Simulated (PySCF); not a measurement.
```xyz
2

Ta    0.0000    0.0000   -0.1197
N     0.0000    0.0000    1.5463
```

Core potentials replace the inner electrons of Ta.

Level of theory: PySCF, PBE0/def2-TZVPP, non-relativistic Hamiltonian with scalar-relativistic core potentials where named, at a bond length of 1.666 Å.

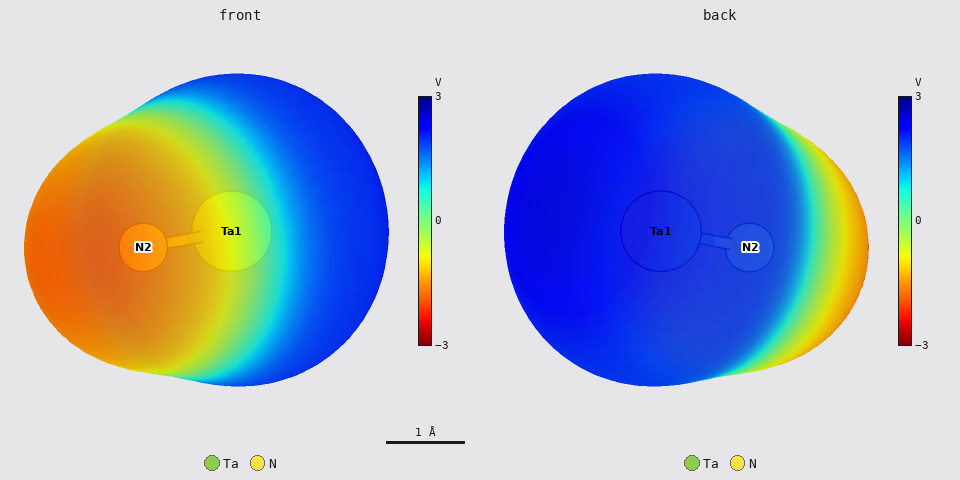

TaN. The molecular electrostatic potential painted on the density surface at 0.004 e/bohr³, seen from the front and from behind; the colour scale runs from red (negative) to blue (positive).

Where is the surface potential most negative and most positive?

Answer. The most negative region (about −1.9 V, or −44 kcal/mol for a unit charge) lies over N2, the most positive (about +2.4 V, or +55 kcal/mol for a unit charge) over Ta1. N2 is a likely acceptor of a hydrogen bond.
